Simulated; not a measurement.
The system is linear Ru chain, one Ru replaced by B.

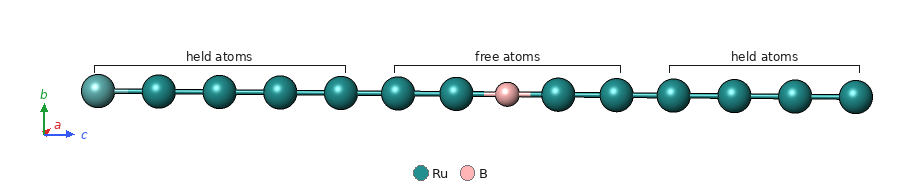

The structure (ruthenium teal, boron pink). Some periodic images of atoms are drawn too.

The cell holds 12 atoms: 11 Ru and 1 B. Cell: a = 7.500 Å, b = 7.500 Å, c = 24.546 Å, α = 90.0°, β = 90.0°, γ = 90.0°. Regions: held atoms, 7 atoms (7 Ru); free atoms, 5 atoms (4 Ru and 1 B). Vacuum lies along a and b. The structure's axis is c.

```xyz
12
Lattice="7.5000 0.0000 0.0000 0.0000 7.5000 0.0000 0.0000 0.0000 24.5457" Properties=species:S:1:pos:R:3
Ru    3.7500    3.7500    0.0000
Ru    3.7500    3.7500    2.1385
Ru    3.7500    3.7500    4.2769
Ru    3.7500    3.7500    6.4154
Ru    3.7500    3.7500    8.4260
Ru    3.7500    3.7500   10.4791
B     3.7500    3.7500   12.2728
Ru    3.7500    3.7500   14.0666
Ru    3.7500    3.7500   16.1197
Ru    3.7500    3.7500   18.1303
Ru    3.7500    3.7500   20.2687
Ru    3.7500    3.7500   22.4072
```

Level of theory: DFT LDA, plane waves, PAW; transmission of a junction in a chain. Run with cutoff 420 eV, 1×1×5 k-mesh, smearing width 0.05 eV, defect one Ru replaced by B.

What does the calculation give for the transmission against energy?

Each channel passes at most one electron wave, so a value between whole numbers means that at least one channel is partly reflected. The transmission at the Fermi level comes to 2.75.

Transmission, one spin against energy, zero at the Fermi level:

```tsv
energy (eV)	transmission, one spin
-2.0000	2.28
-1.7550	2.24
-1.5100	1.65
-1.2650	2.14
-0.9850	2.31
-0.7400	2.38
-0.4950	2.45
-0.2500	2.56
-0.0050	2.75
0.2400	2.78
0.4850	2.78
0.7650	2.88
1.0100	2.94
1.2550	2.98
1.5000	2.99
1.7450	2.98
```

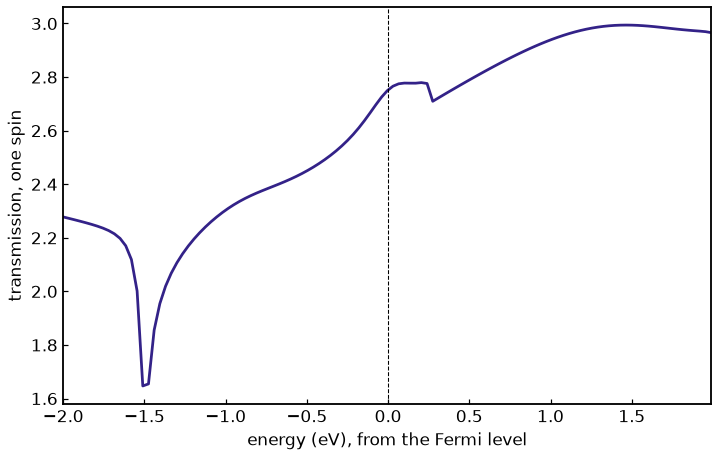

Transmission, one spin against energy.

Cost of the run (SCF, transmission and DOS, LDA, BRu11, 12 atoms, k-mesh 1×1×5, cutoff 420 eV): 31 s of wall time on 4 threads of Arm Neoverse V2, shared host.

[Logs are printed without paths, hosts, clocks, repeated set-up lines and the standing remarks that a program may print on its own settings, such as how far it seeks lower states.]

[Hosts, paths, dates, database ids (printed as entryN), source tags and the programs' standing remarks are cut or masked in the printed files.]
